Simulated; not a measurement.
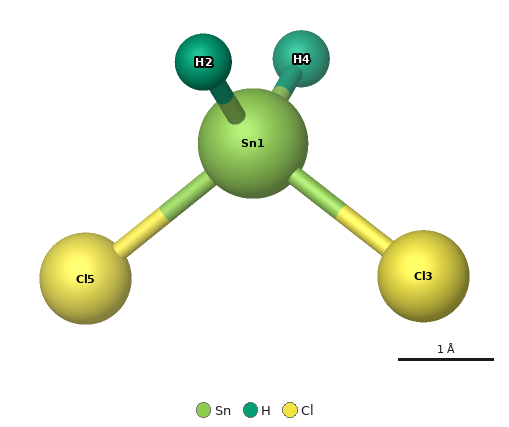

**Figure 1.** The input geometry (ball-and-stick view, seen at a tilt; atoms are numbered from 1 in the order of the input). Sticks mark near contacts.

# Nudged elastic band of SnH2Cl2

The run: nudged elastic band of SnH2Cl2. Method and program: RKS PBE-D4/def2-SVP.

It belongs to a series of runs on one base structure; here: band between the two ends. Figures and captions count atoms from 1; the log counts them from 0 in places.

Log:
```
Engine: dft, aarch64-unknown-linux-gnu
Functional definition: PBE
  parameter kappa = 0.804
  parameter beta = 0.06672455060314922
  exchange = pbe_x(kappa = kappa, mu = beta*pi^2/3)
  correlation = pbe_c(beta = beta)
797 factors; their error is unknown
mean field evaluation 1: about -30891.7697 eV, gradient 1.9e1 eV
mean field evaluation 2: about -30890.6478 eV, gradient 2.8e1 eV
mean field evaluation 4: about -30892.7713 eV, gradient 7.1e-1 eV
mean field evaluation 8: about -30892.7491 eV, gradient 5.6e-2 eV
mean field -30892.74908039 eV, -1135.2875888469 hartree, gradient 2.6e-5 eV, S^2 0.000000; 0 other end points of the search recorded, 0 dependent functions left out
the calculation of the forces begins
reference -30892.74911470 eV, -1135.2875901077 hartree; 29, 29 occupied and 43, 43 virtual orbitals, 797 factors
797 factors; their error is unknown
mean field evaluation 16: about -30891.3215 eV, gradient 1.7e1 eV
mean field -30892.24705211 eV, -1135.2691396480 hartree, gradient 2.8e-5 eV, S^2 0.000000; 0 other end points of the search recorded, 0 dependent functions left out
[... from here on the field's lines of each further geometry are left out, up to the last ...]
NEB iter   1: max|band force component| = 3.630e0 eV/Å  barrier→ = 2.4833 eV  barrier← = 2.0034 eV  Δτ_max = 0.1959 Å  (228 SCF iters)
NEB iter   2: max|band force component| = 2.100e0 eV/Å  barrier→ = 1.6593 eV  barrier← = 1.1795 eV  Δτ_max = 0.1930 Å  (205 SCF iters)
NEB iter   3: max|band force component| = 1.303e0 eV/Å  barrier→ = 1.5930 eV  barrier← = 1.1132 eV  Δτ_max = 0.1909 Å  (192 SCF iters)
NEB iter   4: max|band force component| = 1.274e0 eV/Å  barrier→ = 1.5689 eV  barrier← = 1.0891 eV  Δτ_max = 0.1968 Å  (202 SCF iters)
NEB iter   5: max|band force component| = 2.409e0 eV/Å  barrier→ = 1.6086 eV  barrier← = 1.1288 eV  Δτ_max = 0.1000 Å  (194 SCF iters)
NEB iter   6: max|band force component| = 2.048e0 eV/Å  barrier→ = 1.6079 eV  barrier← = 1.1280 eV  Δτ_max = 0.0995 Å  (183 SCF iters)
NEB iter   7: max|band force component| = 9.454e-1 eV/Å  barrier→ = 1.5025 eV  barrier← = 1.0227 eV  Δτ_max = 0.2000 Å  (178 SCF iters)
NEB iter   8: max|band force component| = 7.925e-1 eV/Å  barrier→ = 1.4081 eV  barrier← = 0.9282 eV  Δτ_max = 0.1982 Å  (193 SCF iters)
NEB iter   9: max|band force component| = 9.010e-1 eV/Å  barrier→ = 1.4609 eV  barrier← = 0.9811 eV  Δτ_max = 0.0995 Å  (184 SCF iters)
NEB iter  10: max|band force component| = 8.320e-1 eV/Å  barrier→ = 1.4064 eV  barrier← = 0.9266 eV  CI = image 2  Δτ_max = 0.0998 Å  (183 SCF iters)
NEB iter  11: max|band force component| = 4.567e-1 eV/Å  barrier→ = 1.5172 eV  barrier← = 1.0373 eV  CI = image 2  Δτ_max = 0.0999 Å  (187 SCF iters)
NEB iter  12: max|band force component| = 3.543e-1 eV/Å  barrier→ = 1.5168 eV  barrier← = 1.0370 eV  CI = image 2  Δτ_max = 0.0991 Å  (182 SCF iters)
NEB iter  13: max|band force component| = 8.218e-2 eV/Å  barrier→ = 1.5145 eV  barrier← = 1.0347 eV  CI = image 2  Δτ_max = 0.1989 Å  (176 SCF iters)
NEB iter  14: max|band force component| = 1.644e-1 eV/Å  barrier→ = 1.5140 eV  barrier← = 1.0342 eV  CI = image 2  Δτ_max = 0.0981 Å  (176 SCF iters)
NEB iter  15: max|band force component| = 5.117e-2 eV/Å  barrier→ = 1.5140 eV  barrier← = 1.0341 eV  CI = image 2  Δτ_max = 0.0425 Å  (166 SCF iters)
the calculation of the forces begins
reference -30892.14482266 eV, -1135.2653827848 hartree; 29, 29 occupied and 43, 43 virtual orbitals, 797 factors
797 factors; their error is unknown
mean field -30891.23749622 eV, -1135.2320391531 hartree, gradient 2.7e-5 eV, S^2 0.000000; 1 other end points of the search recorded, 0 dependent functions left out
the calculation of the forces begins
reference -30891.23752997 eV, -1135.2320403935 hartree; 29, 29 occupied and 43, 43 virtual orbitals, 797 factors
NEB iter  16: max|band force component| = 2.319e-2 eV/Å  barrier→ = 1.5140 eV  barrier← = 1.0341 eV  CI = image 2  Δτ_max = 0.0000 Å  (326 SCF iters)
```

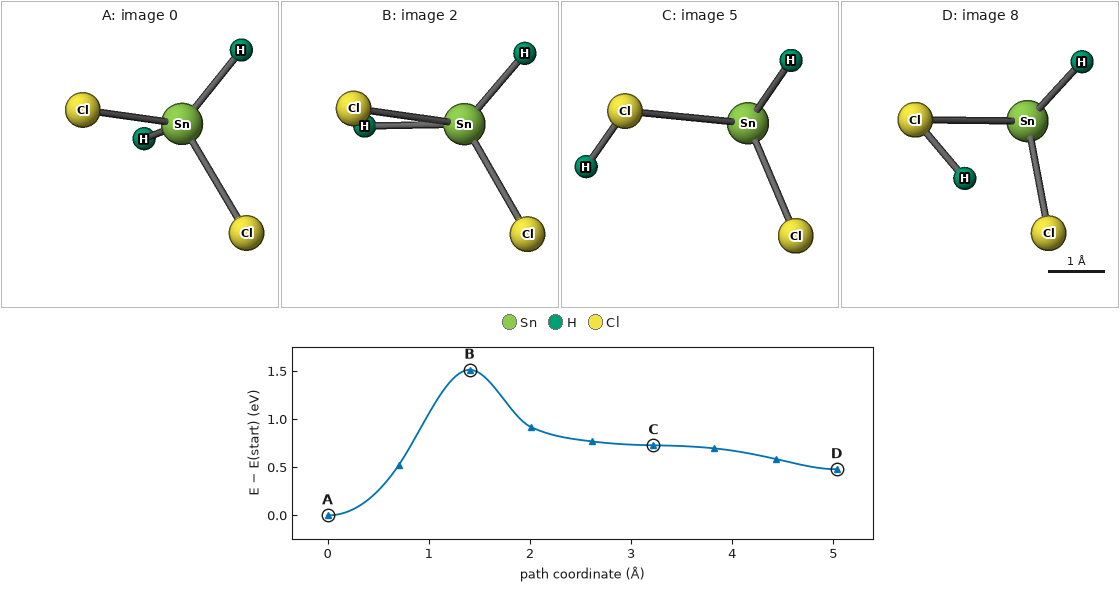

**Figure 2.** Images of the last band (counted from 0; ball-and-stick, seen at a tilt) above the energy along the path; the line is a cubic interpolation that uses the forces. The highest image is number 2, 1.514 eV above the start and 1.034 eV above the end (the climbing image); the end lies 0.480 eV above the start. The path is 5.04 Å long. The band converged in 16 iterations.

```
Total energy: -30891.36146361 eV, -1135.2365948709 hartree
Atom 0 at    -0.301132     0.074677     0.398149 Å, force    -0.000344    -0.003046     0.001095 eV/Å
Atom 1 at     0.938808    -0.092503     1.686874 Å, force    -0.001601     0.000267    -0.001268 eV/Å
Atom 2 at     2.340198    -0.013047     0.524802 Å, force     0.002162    -0.000010     0.000144 eV/Å
Atom 3 at    -0.569758     1.361481    -0.751342 Å, force    -0.000469     0.001213    -0.000959 eV/Å
Atom 4 at    -0.931217    -1.877409    -0.813185 Å, force     0.000251     0.001577     0.000988 eV/Å
Dipole moment:    -0.346261     0.377488     0.273483 e Å
this run last wrote the band of iteration 16 to [file]
```

The last band as extended XYZ (Å, eV, eV/Å):
```
5
Properties=species:S:1:pos:R:3:forces:R:3 image=0 energy=-30892.87540
Sn    0.1911    0.0430    0.3180    0.0169  -0.0202  -0.0175
H    -0.0051   -0.0746    2.0230   -0.0036   0.0035  -0.0035
Cl    2.5092   -0.0280   -0.1431   -0.0035   0.0089   0.0067
H    -0.4613    1.4073   -0.5017   -0.0020   0.0012   0.0067
Cl   -0.7570   -1.8944   -0.6509   -0.0078   0.0066   0.0075
5
Properties=species:S:1:pos:R:3:forces:R:3 image=1 energy=-30892.35346
Sn    0.0338    0.0535    0.2976    0.7844  -0.0511  -0.2286
H     0.4846   -0.0943    1.9258   -1.0437  -0.0086   0.5493
Cl    2.4332   -0.0005    0.2316    0.2222   0.0259  -0.7130
H    -0.5721    1.3539   -0.6600   -0.0155  -0.0158   0.2305
Cl   -0.9025   -1.8594   -0.7497    0.0525   0.0496   0.1618
5
Properties=species:S:1:pos:R:3:forces:R:3 image=2 energy=-30891.36143
Sn   -0.3011    0.0747    0.3981   -0.0003  -0.0030   0.0011
H     0.9388   -0.0925    1.6869   -0.0016   0.0003  -0.0013
Cl    2.3402   -0.0130    0.5248    0.0022   0.0000   0.0001
H    -0.5698    1.3615   -0.7513   -0.0005   0.0012  -0.0010
Cl   -0.9312   -1.8774   -0.8132    0.0003   0.0016   0.0010
5
Properties=species:S:1:pos:R:3:forces:R:3 image=3 energy=-30891.95630
Sn   -0.6531    0.1211    0.4607   -0.3374   0.0456   0.0493
H     1.3728   -0.1143    1.6328    0.3920  -0.0238  -0.0438
Cl    2.3134   -0.0137    0.6884   -0.0300   0.0004   0.1878
H    -0.5853    1.3238   -0.8670   -0.0043  -0.0343  -0.1151
Cl   -0.9708   -1.8638   -0.8696   -0.0203   0.0121  -0.0782
5
Properties=species:S:1:pos:R:3:forces:R:3 image=4 energy=-30892.10640
Sn   -0.8634    0.1889    0.4128   -0.0615   0.0037   0.0040
H     1.7940   -0.2697    1.8701    0.1224  -0.0351   0.0456
Cl    2.1367    0.0710    0.6633   -0.0589   0.0219   0.0196
H    -0.5731    1.2952   -0.9804    0.0050  -0.0012  -0.0560
Cl   -1.0173   -1.8322   -0.9205   -0.0069   0.0108  -0.0133
5
Properties=species:S:1:pos:R:3:forces:R:3 image=5 energy=-30892.14629
Sn   -0.9751    0.3884    0.4383   -0.0119  -0.0033  -0.0077
H     2.0076   -0.7168    1.6242    0.0027  -0.0087  -0.0052
Cl    2.0069    0.2121    0.7135    0.0038   0.0024   0.0057
H    -0.4798    1.3276   -1.0283   -0.0028  -0.0065  -0.0026
Cl   -1.0827   -1.7580   -0.7024    0.0082   0.0161   0.0098
5
Properties=species:S:1:pos:R:3:forces:R:3 image=6 energy=-30892.17821
Sn   -0.9170    0.6186    0.5089   -0.0075   0.0139   0.0012
H     1.8259   -1.0474    1.1870   -0.0391  -0.0364  -0.0593
Cl    2.0647    0.1694    0.7911   -0.0005   0.0185   0.0365
H    -0.4573    1.3678   -1.0715   -0.0013  -0.0008  -0.0184
Cl   -1.0395   -1.6552   -0.3702    0.0484   0.0048   0.0400
5
Properties=species:S:1:pos:R:3:forces:R:3 image=7 energy=-30892.28830
Sn   -0.8015    0.7546    0.6459    0.0130   0.0366   0.0078
H     1.5241   -1.1409    0.7002   -0.1338   0.0013  -0.1318
Cl    2.1087    0.0301    0.8082   -0.0036  -0.0049   0.0720
H    -0.4632    1.4027   -1.0081    0.0073  -0.0133  -0.0133
Cl   -0.8912   -1.5933   -0.1008    0.1171  -0.0197   0.0653
5
Properties=species:S:1:pos:R:3:forces:R:3 image=8 energy=-30892.39557
Sn   -0.6414    0.8369    0.7638    0.0021   0.0189   0.0044
H     1.1334   -1.0591    0.3791   -0.0091  -0.0175  -0.0044
Cl    2.0426   -0.0823    0.7617    0.0130   0.0182   0.0058
H    -0.3896    1.3738   -0.9429   -0.0006   0.0001   0.0009
Cl   -0.6682   -1.6160    0.0835   -0.0055  -0.0197  -0.0067
```

The run was set up as follows.

Input:
```yaml
crystal:
  periodic: [false, false, false]
  atoms:
    - { symbol: Sn, position_ang: [0.191055, 0.042953, 0.318017] }
    - { symbol: H, position_ang: [-0.005059, -0.074583, 2.023018] }
    - { symbol: Cl, position_ang: [2.509198, -0.028019, -0.143066] }
    - { symbol: H, position_ang: [-0.461271, 1.407289, -0.501726] }
    - { symbol: Cl, position_ang: [-0.757024, -1.894441, -0.650945] }
basis:
  gaussian: { orbitals: def2-SVP }
hamiltonian:
  xc: pbe
  dispersion: d4
neb:
  order_check: false
  images: 7
  f_tol: 0.03
  max_iterations: 60
  final_atoms:
    - { symbol: Sn, position_ang: [-0.64136383, 0.83687867, 0.76382838] }
    - { symbol: H, position_ang: [1.13337938, -1.05911501, 0.37907874] }
    - { symbol: Cl, position_ang: [2.04262993, -0.08234866, 0.76174033] }
    - { symbol: H, position_ang: [-0.38956301, 1.37382373, -0.94289824] }
    - { symbol: Cl, position_ang: [-0.66818346, -1.61603972, 0.08354879] }
  initial_path:
    images:
      - { positions_ang: [[0.191055, 0.042953, 0.318017], [-0.005059, -0.074583, 2.023018], [2.509198, -0.028019, -0.143066], [-0.461271, 1.407289, -0.501726], [-0.757024, -1.894441, -0.650945]] }
      - { positions_ang: [[0.14313291, 0.03213855, 0.23869708], [0.22757179, -0.05625952, 1.94360296], [2.50919002, -0.01996039, 0.071972], [-0.55207482, 1.41012775, -0.51993455], [-0.8509209, -1.91284739, -0.68903949]] }
      - { positions_ang: [[0.09521082, 0.02132409, 0.15937716], [0.46020257, -0.03793604, 1.86418792], [2.50918204, -0.01190178, 0.28700999], [-0.64287864, 1.4129665, -0.5381431], [-0.94481779, -1.93125377, -0.72713398]] }
      - { positions_ang: [[0.04728873, 0.01050964, 0.08005724], [0.69283336, -0.01961256, 1.78477289], [2.50917406, -0.00384317, 0.50204799], [-0.73368246, 1.41580526, -0.55635165], [-1.03871469, -1.94966016, -0.76522847]] }
      - { positions_ang: [[-0.00063336, -0.00030482, 0.00073732], [0.92546414, -0.00128908, 1.70535785], [2.50916608, 0.00421544, 0.71708598], [-0.82448628, 1.41864401, -0.5745602], [-1.13261158, -1.96806654, -0.80332295]] }
      - { positions_ang: [[-0.16081598, 0.20899105, 0.19151008], [0.97744295, -0.26574557, 1.37378807], [2.39253204, -0.01742559, 0.72824957], [-0.71575547, 1.40743894, -0.66664471], [-1.01650455, -1.88005984, -0.58160502]] }
      - { positions_ang: [[-0.32099859, 0.41828693, 0.38228285], [1.02942176, -0.53020205, 1.04221829], [2.275898, -0.03906661, 0.73941316], [-0.60702465, 1.39623387, -0.75872922], [-0.90039752, -1.79205313, -0.35988708]] }
      - { positions_ang: [[-0.48118121, 0.6275828, 0.57305561], [1.08140057, -0.79465853, 0.71064852], [2.15926397, -0.06070764, 0.75057675], [-0.49829383, 1.3850288, -0.85081373], [-0.78429049, -1.70404643, -0.13816914]] }
      - { positions_ang: [[-0.64136383, 0.83687867, 0.76382838], [1.13337938, -1.05911501, 0.37907874], [2.04262993, -0.08234866, 0.76174033], [-0.38956301, 1.37382373, -0.94289824], [-0.66818346, -1.61603972, 0.08354879]] }
```

Command:
```bash
dft run input.yaml --threads 1 --pin off --max-ram 2048MiB --backend cpu --events-out ev --progress --plain --runs-dir out
```

Results in brief:

| quantity | value |
| --- | --- |
| outcome | converged |
| highest image above the start | 1.514 eV |
| highest image above the end | 1.034 eV |
| hardware | 1 thread of Arm Neoverse V1, 24 GiB of memory available, shared host |
| wall time | 3.8 min |
| peak memory | 0.12 GiB |

Remarks:

Whether the highest image is a saddle point, and of what order, was not checked.
